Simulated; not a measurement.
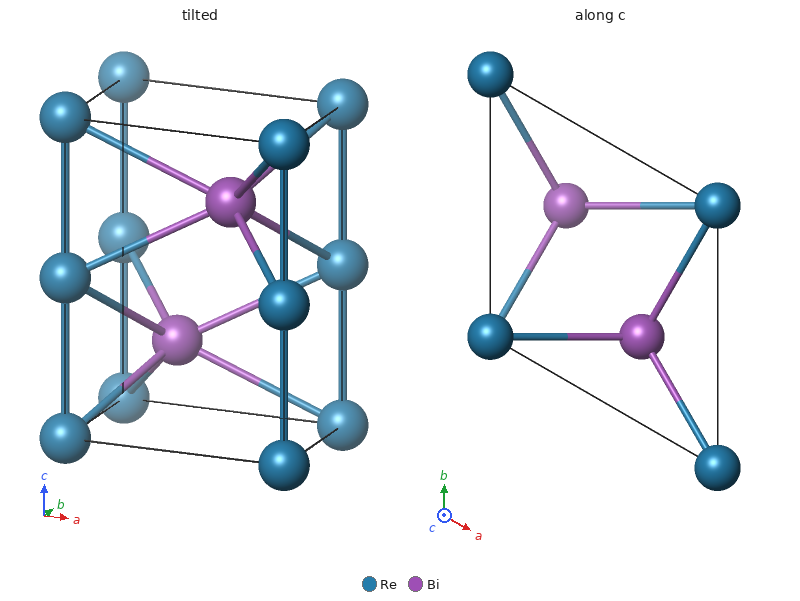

This ball-and-stick model is shown slightly off an axis and along the c axis. Atoms at the boundary of the conventional unit cell (the box) are drawn once for each face, edge or corner they touch.

ReBi, nickel arsenide (NiAs) type, space group P6_3/mmc (No. 194), a = 4.561 Å, b = 4.561 Å, c = 5.053 Å, α = 90.00°, β = 90.00°, γ = 120.00°. Starting structure: a structure type filled with these elements by a generator (whether the compound takes this form wasn't checked). Earlier steps of the study, as a rule a relaxation of our own, may have changed the cell and positions, so they can lie some per cent off the listed ones. It went into a calculation with the program.

This one geometry was computed with an electronic-structure code (DFT, plane waves, PAW) at four levels of theory: r2SCAN, PBEsol, PBE with spin-orbit coupling and LDA.

Which level gives the highest pressure at this volume, and what does that say about its equilibrium volume?

Highest: PBE with spin-orbit coupling (0.6 GPa), which points to the largest equilibrium volume. Lowest, with the smallest volume: LDA (-7.7 GPa). Levels within 0.5 GPa of each other can't be told apart.

How does the band gap change with the level of theory?

All levels give a metal.

Collect the results in a table.

| level | cutoff (eV) | k-mesh of the run's cell | gap (eV) | pressure (GPa) |
| --- | --- | --- | --- | --- |
| r2SCAN | 500 | 10×10×6 | metal | -3.1 |
| PBEsol | 420 | 10×10×6 | metal | -5.1 |
| PBE with spin-orbit coupling | 420 | 10×10×6 | metal | 0.6 |
| LDA | 420 | 10×10×6 | metal | -7.7 |

Gaps are taken on the k-mesh, the band path or extra points of each run.

Wall times with 4 atoms in the input: LDA single point, 4.7 s; PBEsol single point, 5 s; r2SCAN single point, 15 s; PBE single point with spin-orbit coupling, 45 s. They ran on 2 threads of Arm Neoverse V2. Launch command: `dft run input.yaml --threads 2 --pin off --max-ram 2662MiB --backend cpu --events-out ev --progress --plain --runs-dir out`. Each time covers all that its run computed. The hosts were shared, and the program was a development build.
